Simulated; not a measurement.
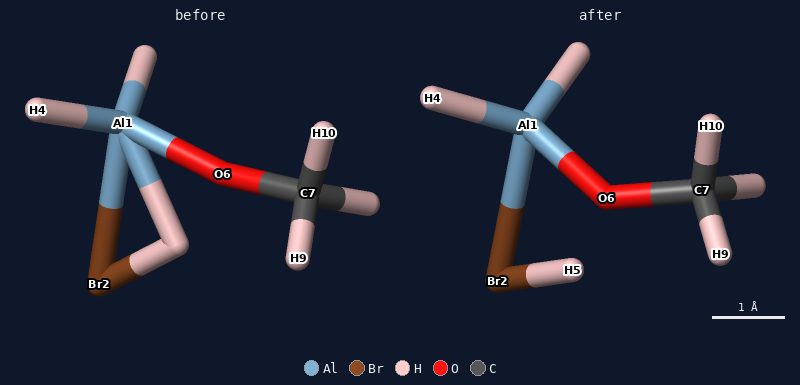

The structure of CH₆AlBrO before (left) and after (right) a constrained relaxation, at one scale.

A stick model, seen at a tilt.

The reaction that was planned forms Al1–O6, Br2–H5 and breaks Al1–Br2, H5–O6 (atoms numbered from 1 in input order).

All numbers below come from an electronic-structure code, RKS PBE0-D4/def2-SVP.

Input
```yaml
crystal:
  periodic: [false, false, false]
  atoms:
    - {symbol: Al, position_ang: [-1.532800, -0.197300, -0.024900]}
    - {symbol: Br, position_ang: [-0.784200, -2.381000, 0.873500]}
    - {symbol: H, position_ang: [-2.138400, -0.532700, -1.401200]}
    - {symbol: H, position_ang: [-2.311800, 0.457000, 1.131200]}
    - {symbol: H, position_ang: [-0.010100, -1.137700, 0.431000]}
    - {symbol: O, position_ang: [0.145200, 0.179500, -0.061000]}
    - {symbol: C, position_ang: [1.411400, 0.783600, -0.208500]}
    - {symbol: H, position_ang: [1.958400, 0.301400, -1.020900]}
    - {symbol: H, position_ang: [1.977800, 0.685600, 0.720700]}
    - {symbol: H, position_ang: [1.284600, 1.841600, -0.440000]}
basis:
  gaussian: {orbitals: def2-SVP}
hamiltonian: {xc: pbe0, dispersion: d4}
relax: {f_tol: 0.04, max_steps: 150, escape_saddle: false, constraints: [{distance: [0, 5]}, {distance: [1, 4]}, {distance: [0, 1]}, {distance: [4, 5]}]}
```

Run as
```bash
dft run in.yaml --threads 8 --pin off --events-out ev --progress --plain --max-ram 19148MiB
```

**What changed between the two?**

After 13 accepted moves (15 points after the start) the energy has fallen by 28.4 kJ/mol. The largest force component left free by the constraints goes from 1.2 to 0.031 eV/Å. The line search rejected the trial steps at points 12, 14 of the run, counted from 0. The forces were under the threshold at step 8 (counted from 0), but the run went on from there. The largest move after the best rigid fit is that of H3, 0.52 Å. By element the largest moves are H 0.52 Å, O 0.45 Å, C 0.11 Å, Al 0.10 Å, Br 0.09 Å. Some distances before and after: Al1–H5 1.847 → 2.107 Å, Al1–H3 1.541 → 1.591 Å, C7–H10 1.090 → 1.103 Å, O6–C7 1.411 → 1.404 Å. Among the angles between lasting bonds that change: Al1–O6–C7 166.3° → 136.2°, Al1–Br2–H5 48.1° → 57.8°, Br2–Al1–O6 84.6° → 79.8°. The run took 15 s on 8 threads of Arm Neoverse V2, with other jobs on the host.
